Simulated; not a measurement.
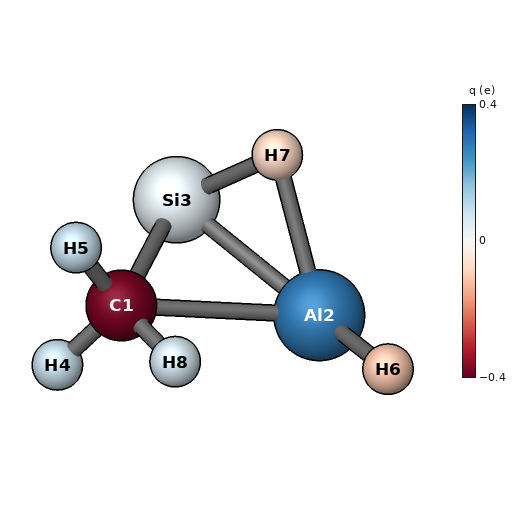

Atoms are coloured by their Mulliken charges. The computed structure is the end point of a PBE-D4/def2-SVP optimisation. No frequency run is at hand to confirm it as a minimum. Level of theory: RKS PBE-D4/def2-SVP.

Give the Mulliken charges atom by atom.

| atom | value (e) |
| --- | --- |
| C1 | −0.38 |
| Al2 | 0.28 |
| Si3 | 0.04 |
| H4 | 0.09 |
| H5 | 0.09 |
| H6 | −0.11 |
| H7 | −0.08 |
| H8 | 0.07 |

Mulliken values depend strongly on the basis set and can even reverse the polarity of a bond.

Run time: the run behind this (8 atoms in its input) took 14 s of wall time on 2 threads of Arm Neoverse V1. The host was shared, and the program was a development build.
